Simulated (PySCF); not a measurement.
# Geometry relaxation of C₃H₉Cl₃Si₂

System: C₃H₉Cl₃Si₂, SMILES C[Si](C)(C)[Si](Cl)(Cl)Cl.
Method: PBE0-D3(BJ)/def2-SVP geometry optimisation from a GFN2-xTB Hessian, gas phase (PySCF 2.14.0).

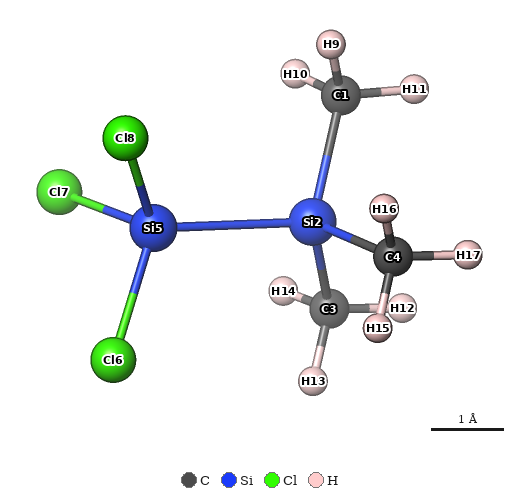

Fig. 1: The structure as given in the input (ball-and-stick view, seen at a tilt; atoms are numbered from 1 in the order of the input). Bond lengths as drawn: Cl–Si 2.04 Å, C–H 1.09 Å, C–Si 1.91 Å and Si–Si 2.35 Å.

The input
```
{"job": {"kind": "geom", "xc": "PBE0", "basis": "def2-SVP", "d3": "d3bj", "grid": 1, "maxiter": 40}, "charge": 0, "multiplicity": 1}
C     -1.771755    -0.402979     0.778892
Si    -0.111602     0.151150     0.019039
C     -0.406164     0.928551    -1.698275
C      0.743485     1.411885     1.167948
Si     1.276942    -1.723603    -0.223389
Cl     3.093452    -1.272228    -1.031884
Cl     0.475815    -3.156974    -1.432028
Cl     1.676647    -2.654614     1.546155
H     -1.626794    -0.860994     1.753068
H     -2.271831    -1.131251     0.146976
H     -2.449114     0.435946     0.909651
H     -1.049328     1.801430    -1.634962
H      0.527704     1.243467    -2.154793
H     -0.878739     0.223109    -2.375548
H      1.698169     1.732903     0.761319
H      0.932889     0.986902     2.149438
H      0.133226     2.299330     1.308482
```

The first line tells a small driver script what to run in PySCF; the rest is the geometry in Å.

Hardware: 1 CPU thread, shared host.

Launched with:
```bash
OMP_NUM_THREADS=1 python <driver script> task.json out
```

Output
```
step      E/eV     max force
  0    -56545.23949   0.8652
  1    -56545.36037   0.2812
  2    -56545.36641   0.2287
  3    -56545.36572   0.2416
  4    -56545.37115   0.0732
  5    -56545.36952   0.0950
  6    -56545.37127   0.0346
  7    -56545.37094   0.0241
```

Trajectory as extended XYZ (Å, eV, eV/Å), 8 frames, from step=0 to step=7
```
17
Properties=species:S:1:pos:R:3:forces:R:3 step=0 energy=-56545.23949
C    -1.7718   -0.4030    0.7789    0.8000   0.0320  -0.3280
Si   -0.1116    0.1512    0.0190   -0.5000   0.6810   0.0920
C    -0.4062    0.9286   -1.6983    0.2580  -0.4960   0.6590
C     0.7435    1.4119    1.1679   -0.1990  -0.6900  -0.4790
Si    1.2769   -1.7236   -0.2234   -0.2300   0.3090   0.0480
Cl    3.0935   -1.2722   -1.0319    0.5200   0.3560  -0.2650
Cl    0.4758   -3.1570   -1.4320   -0.4170  -0.3280  -0.4200
Cl    1.6766   -2.6546    1.5462   -0.0120  -0.1580   0.6420
H    -1.6268   -0.8610    1.7531    0.1410  -0.2220   0.4700
H    -2.2718   -1.1313    0.1470   -0.1880  -0.3620  -0.3490
H    -2.4491    0.4359    0.9097   -0.2290   0.5180   0.0070
H    -1.0493    1.8014   -1.6350   -0.3340   0.4190   0.1920
H     0.5277    1.2435   -2.1548    0.4960   0.1230  -0.1710
H    -0.8787    0.2231   -2.3755   -0.2250  -0.4000  -0.2840
H     1.6982    1.7329    0.7613    0.4630   0.1090  -0.2480
H     0.9329    0.9869    2.1494    0.0730  -0.2730   0.4590
H     0.1332    2.2993    1.3085   -0.4170   0.3830  -0.0230
17
Properties=species:S:1:pos:R:3:forces:R:3 step=1 energy=-56545.36037
C    -1.7559   -0.4161    0.7975    0.2360   0.0740  -0.1140
Si   -0.1374    0.1854    0.0266   -0.0930   0.1210   0.0120
C    -0.4053    0.8969   -1.7051    0.0400  -0.1100   0.2490
C     0.7648    1.4044    1.1561   -0.1190  -0.1870  -0.1730
Si    1.2480   -1.6858   -0.2215   -0.0670   0.0820   0.0000
Cl    3.1071   -1.1503   -0.9494    0.0300   0.0450   0.0080
Cl    0.4442   -3.0588   -1.5409   -0.0240  -0.0080  -0.0390
Cl    1.5420   -2.6637    1.5741    0.0010  -0.0120   0.0460
H    -1.5843   -0.8617    1.7844    0.0790  -0.0580   0.1350
H    -2.2389   -1.1740    0.1695   -0.0300  -0.1050  -0.1270
H    -2.4623    0.4143    0.9228   -0.0660   0.1520  -0.0020
H    -1.0474    1.7862   -1.6700   -0.0970   0.1210   0.0600
H     0.5454    1.1891   -2.1662    0.1690   0.0280  -0.0230
H    -0.8836    0.1641   -2.3656   -0.0680  -0.1450  -0.0520
H     1.7268    1.7080    0.7269    0.1320   0.0070  -0.1060
H     0.9635    0.9631    2.1396    0.0060  -0.1160   0.1370
H     0.1663    2.3110    1.3112   -0.1280   0.1100  -0.0090
17
Properties=species:S:1:pos:R:3:forces:R:3 step=2 energy=-56545.36641
C    -1.7555   -0.4030    0.8133    0.0160  -0.0240   0.0120
Si   -0.1514    0.1835    0.0290   -0.0350   0.0790   0.0040
C    -0.4249    0.8747   -1.6985    0.0220  -0.0210  -0.0230
C     0.7764    1.3902    1.1345    0.0210   0.0080  -0.0340
Si    1.2393   -1.6708   -0.2195    0.1350  -0.0880  -0.0840
Cl    3.1301   -1.0550   -0.8358   -0.2020  -0.0920   0.0550
Cl    0.5153   -3.0027   -1.6407    0.0820   0.1160   0.1450
Cl    1.4694   -2.7132    1.5582    0.0060   0.0580  -0.1100
H    -1.5720   -0.8309    1.8111    0.0130   0.0000  -0.0160
H    -2.2391   -1.1758    0.1961    0.0080   0.0040  -0.0130
H    -2.4620    0.4347    0.9254   -0.0010   0.0200  -0.0030
H    -1.0478    1.7830   -1.6645   -0.0030  -0.0050   0.0180
H     0.5335    1.1359   -2.1752   -0.0170  -0.0060   0.0260
H    -0.9310    0.1353   -2.3393    0.0130   0.0070   0.0200
H     1.7509    1.6564    0.6942   -0.0410  -0.0220   0.0020
H     0.9621    0.9508    2.1261   -0.0030  -0.0180   0.0140
H     0.1996    2.3189    1.2756   -0.0120  -0.0190  -0.0130
17
Properties=species:S:1:pos:R:3:forces:R:3 step=3 energy=-56545.36572
C    -1.7617   -0.4036    0.7868   -0.1700  -0.0520   0.0930
Si   -0.1586    0.1873    0.0278    0.0580  -0.0440   0.0010
C    -0.4069    0.8850   -1.6899   -0.0160   0.0800  -0.1940
C     0.7662    1.3684    1.1464    0.1170   0.1690   0.1270
Si    1.2335   -1.6574   -0.2163   -0.0050   0.0520   0.0370
Cl    3.0668   -1.0564   -0.9521    0.1200   0.0300  -0.0460
Cl    0.4564   -3.0482   -1.5227   -0.0420  -0.1070  -0.1150
Cl    1.5780   -2.6121    1.5800   -0.0060  -0.0670   0.0980
H    -1.5778   -0.8668    1.7713   -0.0390   0.0330  -0.0780
H    -2.2500   -1.1516    0.1393    0.0240   0.0540   0.0580
H    -2.4590    0.4417    0.9257    0.0400  -0.0810  -0.0010
H    -1.0421    1.7884   -1.6571    0.0540  -0.0790  -0.0230
H     0.5618    1.1579   -2.1441   -0.1090  -0.0190   0.0330
H    -0.8948    0.1400   -2.3421    0.0420   0.0840   0.0390
H     1.7537    1.6168    0.7156   -0.1460  -0.0180   0.0750
H     0.9296    0.9150    2.1405   -0.0110   0.0710  -0.1080
H     0.1980    2.3077    1.2810    0.0870  -0.1070   0.0010
17
Properties=species:S:1:pos:R:3:forces:R:3 step=4 energy=-56545.37115
C    -1.7542   -0.4022    0.7981   -0.0040  -0.0010   0.0080
Si   -0.1483    0.1895    0.0258    0.0050  -0.0170   0.0000
C    -0.4082    0.8842   -1.6996   -0.0380  -0.0010   0.0040
C     0.7684    1.3901    1.1408   -0.0010  -0.0210   0.0520
Si    1.2377   -1.6716   -0.2149   -0.0560  -0.0140   0.0450
Cl    3.1031   -1.1134   -0.9041    0.0610   0.0330  -0.0090
Cl    0.4629   -3.0378   -1.5591   -0.0050  -0.0150  -0.0280
Cl    1.5082   -2.6593    1.5836    0.0020   0.0060  -0.0090
H    -1.5670   -0.8793    1.7725   -0.0020   0.0010  -0.0070
H    -2.2545   -1.1359    0.1481   -0.0060  -0.0120  -0.0030
H    -2.4435    0.4434    0.9556    0.0080  -0.0090  -0.0050
H    -1.0781    1.7589   -1.6704    0.0070  -0.0030  -0.0030
H     0.5490    1.1985   -2.1411    0.0230   0.0070  -0.0160
H    -0.8584    0.1281   -2.3617    0.0040   0.0090   0.0120
H     1.7141    1.7058    0.6755    0.0190   0.0060   0.0020
H     1.0035    0.9251    2.1123   -0.0190   0.0200  -0.0450
H     0.1581    2.2880    1.3287    0.0040   0.0100   0.0010
17
Properties=species:S:1:pos:R:3:forces:R:3 step=5 energy=-56545.36952
C    -1.7552   -0.4087    0.8084    0.0630   0.0360  -0.0370
Si   -0.1508    0.1860    0.0267   -0.0180   0.0170  -0.0020
C    -0.4223    0.8829   -1.6995    0.0340  -0.0240   0.0640
C     0.7719    1.3922    1.1376   -0.0260   0.0010  -0.0820
Si    1.2418   -1.6732   -0.2191    0.0470   0.0140  -0.0560
Cl    3.1183   -1.0772   -0.8741   -0.0850  -0.0280   0.0320
Cl    0.5044   -3.0288   -1.6010    0.0270   0.0520   0.0530
Cl    1.5004   -2.6833    1.5675    0.0010   0.0060  -0.0170
H    -1.5662   -0.8780    1.7847    0.0200  -0.0170   0.0330
H    -2.2564   -1.1476    0.1666   -0.0100  -0.0290  -0.0330
H    -2.4458    0.4349    0.9618   -0.0220   0.0300   0.0020
H    -1.0531    1.7840   -1.6606   -0.0270   0.0320   0.0110
H     0.5350    1.1557   -2.1683    0.0220   0.0030   0.0020
H    -0.9186    0.1440   -2.3447   -0.0180  -0.0390  -0.0250
H     1.7598    1.6360    0.7167   -0.0150  -0.0120  -0.0040
H     0.9236    0.9617    2.1371    0.0160  -0.0290   0.0620
H     0.2061    2.3313    1.2503   -0.0100  -0.0140  -0.0030
17
Properties=species:S:1:pos:R:3:forces:R:3 step=6 energy=-56545.37127
C    -1.7558   -0.4045    0.8031    0.0020  -0.0010  -0.0020
Si   -0.1515    0.1873    0.0265    0.0030   0.0000   0.0020
C    -0.4175    0.8813   -1.6987    0.0060   0.0010   0.0070
C     0.7711    1.3877    1.1385   -0.0210  -0.0160  -0.0190
Si    1.2404   -1.6686   -0.2165    0.0010  -0.0050  -0.0010
Cl    3.1105   -1.0812   -0.8819   -0.0080  -0.0010   0.0070
Cl    0.4904   -3.0262   -1.5851    0.0100   0.0060   0.0020
Cl    1.5056   -2.6728    1.5727    0.0010   0.0050  -0.0090
H    -1.5672   -0.8733    1.7810    0.0010  -0.0020   0.0010
H    -2.2551   -1.1450    0.1596    0.0010  -0.0020  -0.0030
H    -2.4470    0.4402    0.9542   -0.0030   0.0000  -0.0010
H    -1.0575    1.7774   -1.6638   -0.0050   0.0050   0.0010
H     0.5416    1.1622   -2.1603    0.0030   0.0020   0.0010
H    -0.9031    0.1364   -2.3473   -0.0010  -0.0060  -0.0040
H     1.7421    1.6581    0.6985    0.0250   0.0050  -0.0140
H     0.9569    0.9418    2.1267    0.0040  -0.0180   0.0290
H     0.1892    2.3111    1.2829   -0.0200   0.0280   0.0040
17
Properties=species:S:1:pos:R:3:forces:R:3 step=7 energy=-56545.37094
C    -1.7571   -0.4034    0.8059   -0.0020   0.0010   0.0000
Si   -0.1537    0.1869    0.0268    0.0010   0.0020  -0.0020
C    -0.4199    0.8807   -1.6983   -0.0100  -0.0030   0.0030
C     0.7733    1.3865    1.1359    0.0070   0.0140  -0.0030
Si    1.2382   -1.6688   -0.2173    0.0150  -0.0030  -0.0080
Cl    3.1102   -1.0745   -0.8733   -0.0140  -0.0050   0.0070
Cl    0.4996   -3.0255   -1.5932    0.0080   0.0130   0.0110
Cl    1.4999   -2.6758    1.5706    0.0000   0.0010  -0.0060
H    -1.5670   -0.8735    1.7830    0.0000  -0.0010  -0.0040
H    -2.2585   -1.1425    0.1623    0.0010  -0.0010  -0.0010
H    -2.4469    0.4422    0.9592    0.0000  -0.0040  -0.0010
H    -1.0707    1.7692   -1.6652   -0.0010   0.0020   0.0010
H     0.5382    1.1733   -2.1540    0.0100   0.0030  -0.0040
H    -0.8935    0.1312   -2.3507    0.0010   0.0000   0.0000
H     1.7504    1.6445    0.6977   -0.0220  -0.0040   0.0090
H     0.9509    0.9436    2.1281    0.0000   0.0010   0.0000
H     0.1996    2.3179    1.2724    0.0040  -0.0150  -0.0010
```

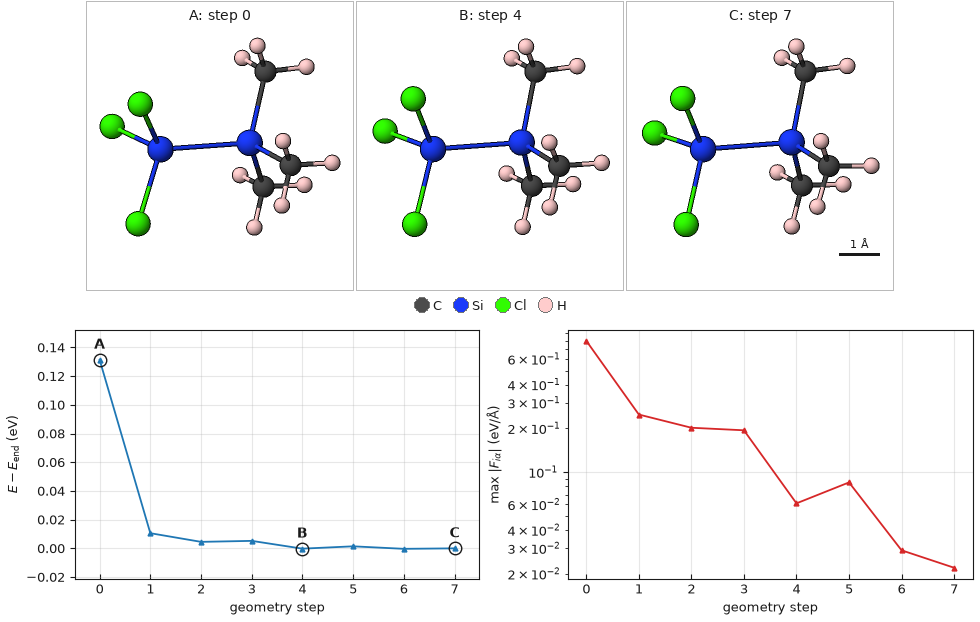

Fig. 2: Frames of the relaxation (ball-and-stick view, seen at a tilt) above the curves, on which the letters mark them (steps are counted from 0).

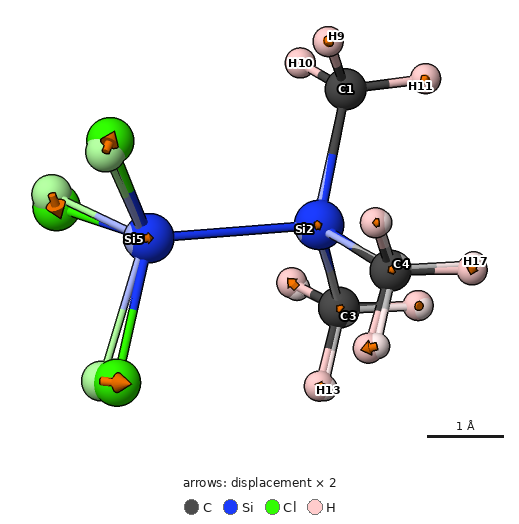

Fig. 3: Start (faint) and end (solid) with the displacements as orange arrows, magnified 2 times (ball-and-stick view, seen at a tilt). The two geometries are laid on each other by the best rigid fit. Over 7 geometry steps the energy falls by 0.131 eV. Largest force component: 0.8 eV/Å at the start, 0.022 eV/Å at the end. The largest move after the best rigid fit is that of Cl6, 0.25 Å. By element the largest moves are Cl 0.25 Å, H 0.12 Å, Si 0.07 Å, C 0.05 Å. Distances before and after: Si5–Cl6 2.039 → 2.071 Å, C1–Si2 1.908 → 1.878 Å, C1–H10 1.086 → 1.101 Å, Si2–Si5 2.346 → 2.333 Å. Among the angles that change: Si2–Si5–Cl6 113.0° → 110.1°, C3–Si2–Si5 108.9° → 106.4°, C1–Si2–C3 110.0° → 112.1°. (Atoms are counted from 1 in the order of the input.)

Key numbers

| quantity | value |
| --- | --- |
| outcome | converged |
| total energy | −2078.004071 hartree |
| wall time | 2.7 min |
| peak memory | 0.78 GiB |

Hardware: one thread of Arm Neoverse V1. The machine was shared with other jobs.
